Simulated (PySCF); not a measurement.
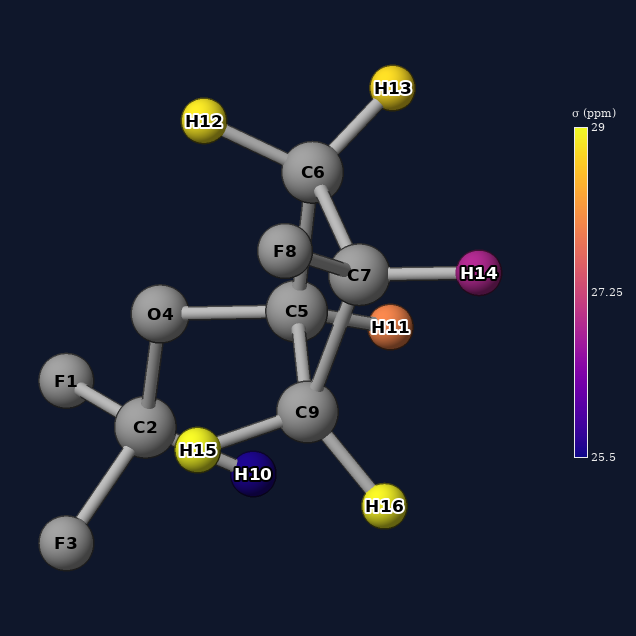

Atoms are coloured by their isotropic NMR shieldings (H only, the others grey). Geometry: an image of a reaction path computed with GFN2-xTB, not a minimum. Method: GIAO PBE0/pcSseg-1 NMR shielding, non-relativistic, gas phase (PySCF 2.14.0).

Which H atom is the most shielded (lowest chemical shift)?

H15 (28.96 ppm).

Which H atom is the least shielded (highest chemical shift)?

H10 (25.59 ppm).

How wide is the range of H shifts?

3.37 ppm.

Give the isotropic NMR shieldings of the H atoms atom by atom.

```
atom  σ (ppm)
 H10    25.59
 H11    27.95
 H12    28.84
 H13    28.74
 H14    26.90
 H15    28.96
 H16    28.92
```

The PBE0/pcSseg-1 NMR shielding run behind this (16 atoms in its input) needed 40 s of wall time on one thread of Arm Neoverse N1, with a peak memory of 0.91 GiB. The host was shared with other jobs.
